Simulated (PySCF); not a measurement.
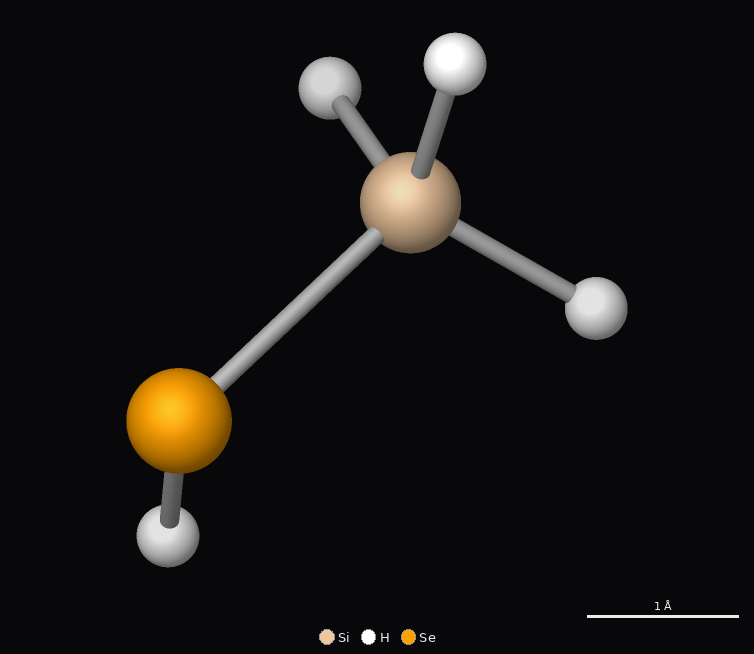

Rendered structure (ball-and-stick style).

The computed structure is the end point of a PBE0-D4/def2-TZVP optimisation. No frequency run is at hand to confirm it as a minimum.

What is the molecular formula?

Answer. H4SeSi, 6 atoms: 4 hydrogen, 1 selenium and 1 silicon.

How many bonds of each kind are drawn?

Answer. 3 Si–H, 1 Se–Si, 1 Se–H. Sticks follow a distance rule.

The PBE0-D4/def2-TZVP relaxation behind this (6 atoms in its input) took 8.8 s (wall time) on 4 threads of Arm Neoverse V2. The host was shared with other jobs, which can slow a run.
